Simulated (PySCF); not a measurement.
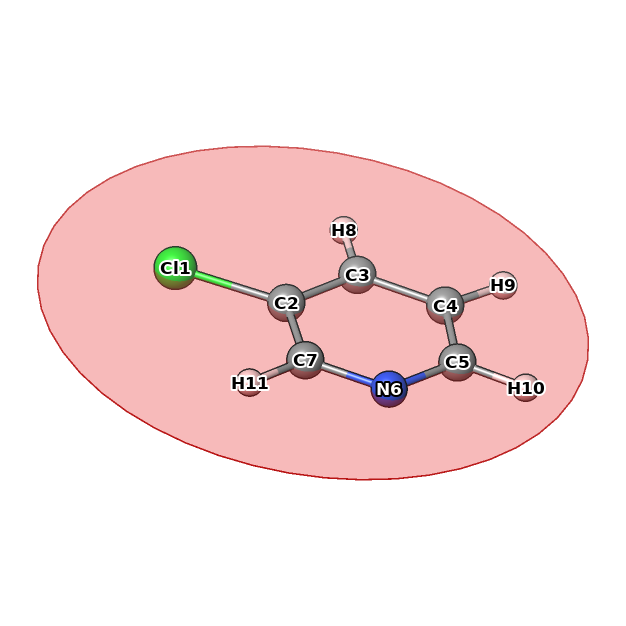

A disc through the centre of mass is drawn in. Atoms fade into the background with distance from the viewer. Computed geometry: PBE0-D3(BJ)/def2-SVP optimisation. No frequency run is at hand to confirm it as a minimum.

> Is the plane of the disc a mirror plane of the structure?

Yes. The reflection leaves Cl1, C2, C3, C4, C5, N6, C7, H8, H9, H10, H11 in place. The point group is Cs.

The PBE0-D3(BJ)/def2-SVP geometry optimisation behind this (11 atoms in its input) took 22 s (wall time) on one thread (processor not recorded).
